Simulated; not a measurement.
**AlN: single-point calculation**

The run: single-point calculation of AlN (P1, 6 atoms in the cell). Method and program: DFT, PBE, plane waves, norm-conserving potentials, spin-orbit coupling.

The structure was made by a generator, so it may or may not be a known phase.

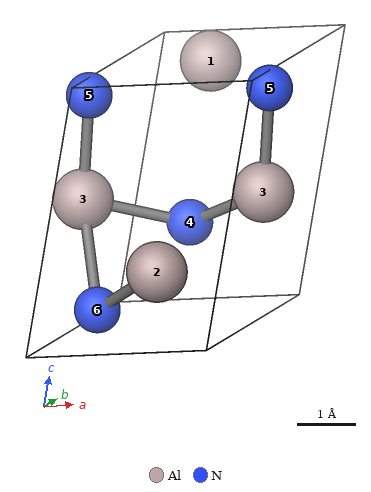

*The structure as given in the input (ball-and-stick view of the cell of the calculation, seen slightly off an axis; atoms are numbered from 1 in the order of the input).*

Near neighbours in the crystal (not all of them lie inside the picture): Al has 3 N at 1.94 to 2.07 Å; Al has 4 N at 1.88 to 2.22 Å; N has 4 Al at 1.88 to 1.94 Å; N has 3 Al at 1.88 to 2.07 Å and 1 N at 1.57 Å; N has 4 Al at 1.92 to 2.22 Å and 1 N at 1.57 Å.

### The input
```yaml
crystal:
  lattice:
    - [3.2578125217, 0.0023059603, 0.0004243128]
    - [0.3028049371, 4.7703686167, 0.0021587178]
    - [0.576971084, 2.321590746, 4.2653419774]
  atoms:
    - { symbol: Al, position: [0.3321727948, 0.8967218447, 0.9060238418] }
    - { symbol: Al, position: [0.5814173581, 0.1458920082, 0.2721366794] }
    - { symbol: Al, position: [0.9343083784, 0.5025718509, 0.4854581347] }
    - { symbol: "N", position: [0.4409133337, 0.7425501351, 0.3367680539] }
    - { symbol: "N", position: [0.9803133297, 0.2669494537, 0.9181580087] }
    - { symbol: "N", position: [0.1455616352, 0.4453146872, 0.0814552915] }
basis:
  ecutwfc: 420
kpoints:
  mp_grid: { grid: [8, 6, 6] }
hamiltonian:
  xc: pbe
  pseudopotentials: { kind: nc }
scf:
  occupations: { method: gaussian, width: 0.02 }
  max_iter: 50
output:
  forces: true
  eigenvalues: true
  stress: true
magnetization:
  spin_polarized: true
  spin_orbit: true
```

Launched with:
```bash
dft run input.yaml --threads 1 --pin off --max-ram 2560MiB --backend cpu --events-out ev --progress --plain --runs-dir out
```

### What the program printed
```
Error: 2 input errors — fix all and re-run
  1. inconsistent input (magnetization.spin_orbit, magnetization.noncollinear): true requires noncollinear: true — spin–orbit coupling acts on 2-spinor wavefunctions; set both flags
  2. inconsistent input (magnetization.spin_orbit, hamiltonian.pseudopotentials.kind): true requires a fully-relativistic hamiltonian.pseudopotentials.kind (nc_fr or paw_fr), or kind: all_electron without datasets and paw, which then solves Dirac's equation on LAPW. paw_fr resolves this project's PAW files (source: dft) by j as it reads them
```

### Outcome

- outcome: refused by the program
- space group (tolerance 0.01 Å): P1 (1)
- hardware: 1 thread of Arm Neoverse V1, 24 GiB of memory available, shared host

### What went wrong

The input was spoiled on purpose: spin-orbit coupling on scalar files (`magnetization` and `hamiltonian.pseudopotentials`). The program refused the input: “2 input errors — fix all and re-run 1. inconsistent input (magnetization.spin_orbit, magnetization.noncollinear): true requires noncollinear: true — spin–orbit coupling acts on 2-spinor wavefunctions; set both flags 2 …”

Cost: the run behind this (6 atoms in its input) lasted 0.02 s of wall time on one thread of Arm Neoverse V1. The machine was shared, so the time is rough. The program was a development build.
